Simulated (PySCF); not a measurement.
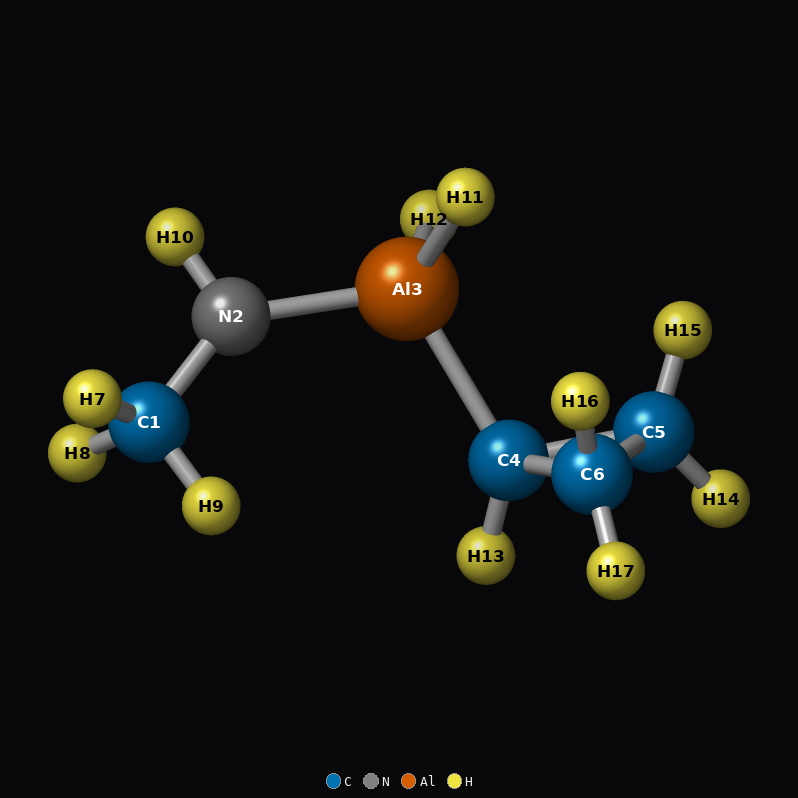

State: charge −1, singlet. The computed structure is the end point of a GFN2-xTB optimisation. No frequency run is at hand to confirm it as a minimum. Properties computed with B3LYP/pcJ-1 indirect spin-spin coupling, non-relativistic, gas phase (PySCF 2.14.0). Isotopes: 27Al, 13C, 1H, 15N.

Give the spin–spin coupling constants of these pairs, with the number of bonds between them: C1/N2, N2/Al3, N2/H10, N2/H11, N2/H9, N2/C4, N2/C5.

```
   pair  bonds apart  J (Hz)
 C1, N2            1    −7.6
N2, Al3            1   −36.1
N2, H10            1   −65.0
N2, H11            2    −6.9
 N2, H9            2    −1.6
 N2, C4            2    −4.4
 N2, C5            3    −1.3
```

The geometry is semi-empirical. Around Al such bond lengths and angles can be off by a tenth of an ångström or more and by several degrees, and values that hang on the shape move with them.

The B3LYP/pcJ-1 indirect spin-spin coupling run behind this (17 atoms in its input) took 61 s of wall time on one thread (processor not recorded).
